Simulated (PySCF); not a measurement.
## NMR shielding calculation of C₃H₃FO₂

C₃H₃FO₂, computed with GIAO PBE0/pcSseg-1 NMR shielding, non-relativistic, gas phase (PySCF 2.14.0).

The geometry comes from this level: PBE0-D3(BJ)/def2-SVP. Figures and captions count atoms from 1; the log counts them from 0 in places.

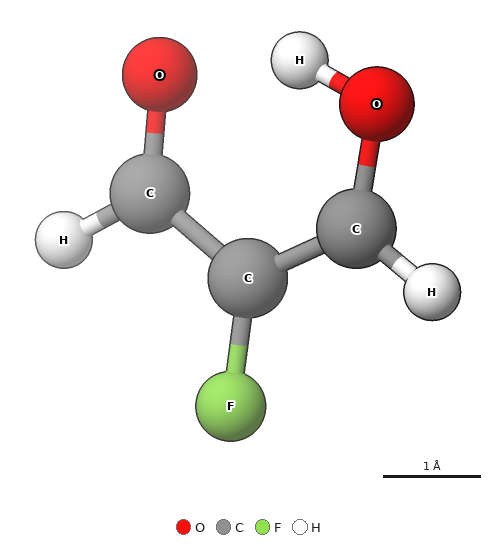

Fig. 1: The input geometry (ball-and-stick view, seen at a tilt).

**Results in brief**

| quantity | value |
| --- | --- |
| outcome | converged |
| total energy | −365.958358 hartree |
| HOMO | −7.31 eV |
| LUMO | −2.13 eV |
| dipole moment | 1.28 D |
| isotropic shielding, O | −167.0 to 187.1 ppm |
| isotropic shielding, C | −8.8 to 32.5 ppm |
| isotropic shielding, F | 377.1 ppm |
| isotropic shielding, H | 17.8 to 23.6 ppm |
| hardware | 1 CPU thread, shared host |
| wall time | 5 s |
| peak memory | 0.54 GiB |

**The input**
```
{"job": {"kind": "nmr", "xc": "PBE0", "basis": "pcSseg-1", "pop": false}, "charge": 0, "multiplicity": 1}
O     -0.782104     1.521590    -0.498036
C     -1.181048     0.420875    -0.114690
C     -0.275658    -0.633804     0.239745
F     -0.777048    -1.803682     0.650170
C      1.073782    -0.443054     0.157837
O      1.607141     0.684374    -0.236512
H     -2.268223     0.201506    -0.028867
H      1.777888    -1.240260     0.423249
H      0.838831     1.298449    -0.438151
```

The first line tells a small driver script what to run in PySCF; the rest is the geometry in Å.

Run as:
```bash
OMP_NUM_THREADS=1 python <driver script> task.json out
```

**Output**
```
coarse grid: 8376 points
cycle   1  E = -365.7436351806  dE =  1.111e+00  |g| = 9.266e-01  |ddm| = 2.717e+00
cycle   2  E = -365.2407106305  dE =  5.029e-01  |g| = 1.848e+00  |ddm| = 2.092e+00
cycle   3  E = -365.8911530629  dE = -6.504e-01  |g| = 1.991e-01  |ddm| = 1.636e+00
cycle   4  E = -365.8971316279  dE = -5.979e-03  |g| = 1.064e-01  |ddm| = 2.218e-01
cycle   5  E = -365.8988443027  dE = -1.713e-03  |g| = 2.615e-02  |ddm| = 7.613e-02
cycle   6  E = -365.8989704817  dE = -1.262e-04  |g| = 1.214e-02  |ddm| = 2.920e-02
cycle   7  E = -365.8989998610  dE = -2.938e-05  |g| = 2.437e-03  |ddm| = 9.998e-03
cycle   8  E = -365.8990010858  dE = -1.225e-06  |g| = 7.294e-04  |ddm| = 2.219e-03
final grid: 83760 points
cycle   9  E = -365.9583297015  dE = -1.029e-05  |g| = 1.249e-02  |ddm| = 1.771e-02
cycle  10  E = -365.9582468916  dE =  8.281e-05  |g| = 2.436e-02  |ddm| = 2.395e-02
cycle  11  E = -365.9583576774  dE = -1.108e-04  |g| = 1.828e-03  |ddm| = 1.717e-02
cycle  12  E = -365.9583582753  dE = -5.979e-07  |g| = 3.788e-04  |ddm| = 1.407e-03
cycle  13  E = -365.9583582955  dE = -2.021e-08  |g| = 1.559e-04  |ddm| = 3.731e-04
cycle  14  E = -365.9583583004  dE = -4.963e-09  |g| = 6.486e-05  |ddm| = 1.671e-04
cycle  15  E = -365.9583583014  dE = -9.055e-10  |g| = 1.038e-05  |ddm| = 5.535e-05
```

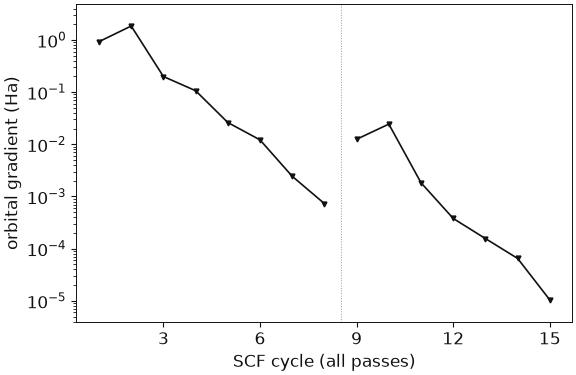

Fig. 2: Convergence of the self-consistent field: orbital gradient against the SCF cycle. The dotted line marks the change from a coarse to the final integration grid. The first 8 cycles use a coarse grid, the final grid takes over at cycle 9, and the field converges after 15 cycles in all.

```
converged SCF energy = -365.9583583014

GIAO shielding tensors (ppm)
atom      isotropic    diamagn.    paramagn.     s11        s22        s33       span
  0 O     -167.017     402.173    -569.190   -593.123   -284.790    376.863    969.986
  1 C       -8.775     248.227    -257.001    -87.277    -30.760     91.714    178.990
  2 C       32.521     256.477    -223.956    -48.555     47.808     98.311    146.865
  3 F      377.132     473.561     -96.430    353.523    383.356    394.516     40.993
  4 C       21.134     251.079    -229.944    -61.145     18.044    106.504    167.649
  5 O      187.139     392.601    -205.462     72.331    156.901    332.186    259.856
  6 H       21.760      27.187      -5.427     20.099     21.707     23.474      3.375
  7 H       23.612      28.066      -4.454     21.377     23.003     26.457      5.080
  8 H       17.777      29.994     -12.217      5.515     15.117     32.700     27.186
```

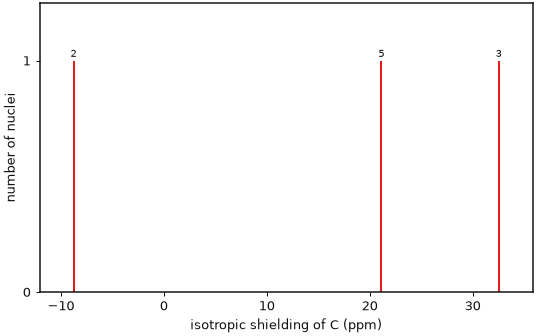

Fig. 3: Isotropic shieldings of the carbon nuclei in this fixed geometry, labelled by atom number; shielding grows to the right, so chemical shift grows to the left. The least shielded is C2 (−8.8 ppm), the most shielded C3 (32.5 ppm).

Hardware: one thread of Intel Xeon 6975P-C. The machine was shared with other jobs.
